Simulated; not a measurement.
BNH₆: several calculations on one system

Part 1: Relaxation

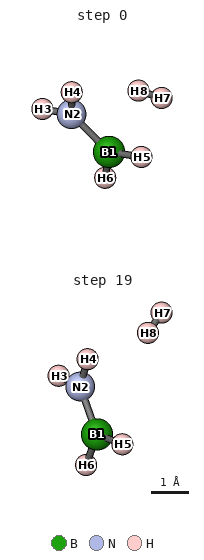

The structure of BNH6 before (top) and after (bottom) a relaxation, at one scale.

A ball-and-stick model, seen at a tilt.

The run was meant to prepare an end point of a later path (reaction) calculation, from a guessed geometry; whether the relaxed structure still is that end point isn't judged here.

All numbers below come from RKS PBE0-D4/def2-SVP.

Input file:
```yaml
crystal:
  periodic: [false, false, false]
  atoms:
    - { symbol: B, position_ang: [0.017239, -0.158482, 0.296795] }
    - { symbol: "N", position_ang: [0.038566, -0.301772, 1.75549] }
    - { symbol: H, position_ang: [-0.791105, -0.491416, 2.300822] }
    - { symbol: H, position_ang: [0.891801, -0.265307, 2.296376] }
    - { symbol: H, position_ang: [1.063271, 0.009531, -0.280893] }
    - { symbol: H, position_ang: [-1.037812, -0.262065, -0.280169] }
    - { symbol: H, position_ang: [-0.287472, 2.219308, 0.363268] }
    - { symbol: H, position_ang: [-0.234289, 1.805704, 0.948711] }
basis:
  gaussian: { orbitals: def2-SVP }
hamiltonian:
  xc: pbe0
  dispersion: d4
relax:
  f_tol: 0.03
  max_steps: 50
```

Command:
```bash
dft run input.yaml --threads 1 --pin off --max-ram 2048MiB --backend cpu --events-out ev --progress --plain --runs-dir out
```

What changed between the two?

H7 moves most after the best rigid fit: 1.43 Å. By element the largest moves are H 1.43 Å, B 0.66 Å, N 0.32 Å. Some distances before and after: B1–N2 1.466 → 1.389 Å, H7–H8 0.719 → 0.762 Å. Over 18 accepted moves (19 points after the start) the energy falls by 8.52 kcal/mol. Largest force component: 2.6 eV/Å at the start, 0.026 eV/Å at the end. The line search rejected the trial step at point 18 of the run, counted from 0. The forces were under the threshold at step 11 (counted from 0), but the run went on from there. The run took 23 s on 1 thread of AMD EPYC 7R43 64-Core Processor (Zen 3), with other jobs on the host, peak memory 0.13 GiB.

Part 2: Relaxation

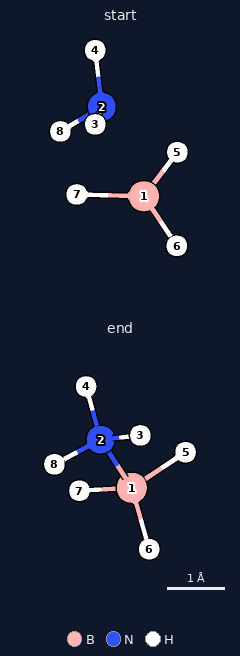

The structure of BNH6 before (top) and after (bottom) a relaxation, at one scale.

The picture is a ball-and-stick view, seen from a free direction.

The run was meant to prepare an end point of a later path (reaction) calculation, from a guessed geometry; whether the relaxed structure still is that end point isn't judged here.

Level of theory: RKS PBE0-D4/def2-SVP. Set-up: no spin polarisation; force threshold 0.03 eV/Å; at most 50 steps.

> Describe what moved and what it gained.

The energy falls by 1.472 eV in 16 accepted moves (17 points after the start). Largest force component: 0.92 eV/Å at the start, 0.023 eV/Å at the end. The line search rejected the trial step at point 10 of the run, counted from 0. The forces were under the threshold at step 7 (counted from 0), but the run went on from there. The atom that moves furthest after the best rigid fit is H3 (1.01 Å). By element the largest moves are H 1.01 Å, B 0.61 Å, N 0.52 Å. Near-neighbour distances that change, for instance: B1–N2 2.728 → 1.636 Å, B1–H7 1.200 → 1.224 Å, B1–H5 1.206 → 1.224 Å, N2–H8 1.037 → 1.021 Å. New bonds form, among them: B1–N2 (2.73 → 1.64 Å). Bond angles that change, for instance: H5–B1–H6 120.8° → 113.1°, H5–B1–H7 119.5° → 113.2°. The run took 18 s on 1 thread of AMD EPYC 7R43 64-Core Processor (Zen 3), on a shared host, peak memory 0.13 GiB.

Part 3: Path

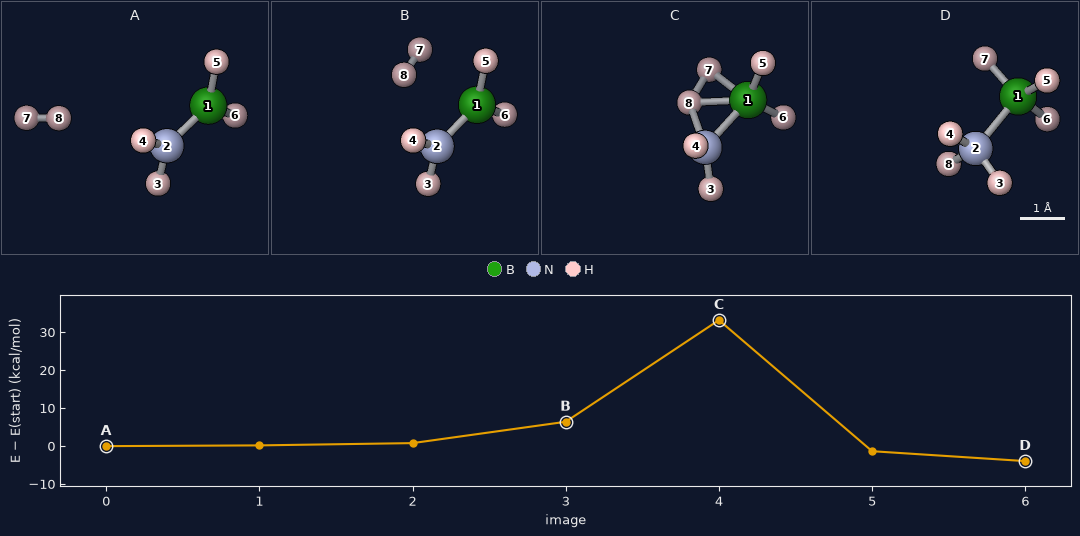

A nudged-elastic-band calculation for BNH$_{6}$, made up at the start of BNH₄ and H2. Images are numbered from 0 (start) to 6 (end). Frames A to D are images 0, 3, 4, 6. A ball-and-stick model, seen from a free direction.

Theory: RKS PBE0-D4/def2-SVP. Set-up: 5 movable images; climbing image; force threshold 0.03 eV/Å; iteration limit 60; starting path through a guess of the saddle point.

Q: Describe the mechanism and the energy profile.

A: Forward barrier 33.2 kcal/mol, backward barrier 37.1 kcal/mol, with image 4 at the top; the reaction energy is −3.9 kcal/mol. Breaking: H7–H8 (0.76 → 0.99 at the top → 2.56 Å). Forming: B1–H7 (4.25 → 1.38 at the top → 1.22 Å), N2–H8 (2.78 → 1.40 at the top → 1.02 Å). The band converged in 18 iterations. The largest component of the band force went from 12 to 0.024 eV/Å. The climbing image converged on the top of the path. Its vibrational analysis gives one imaginary mode (1286i cm⁻¹), as a transition state must have.

Limits of the set-up: the start holds two separate molecules, 2.8 Å apart at their closest, whose relative position is a soft coordinate.

The run took 89 s on 1 thread of AMD EPYC 7R43 64-Core Processor (Zen 3), on a shared host, peak memory 0.11 GiB.
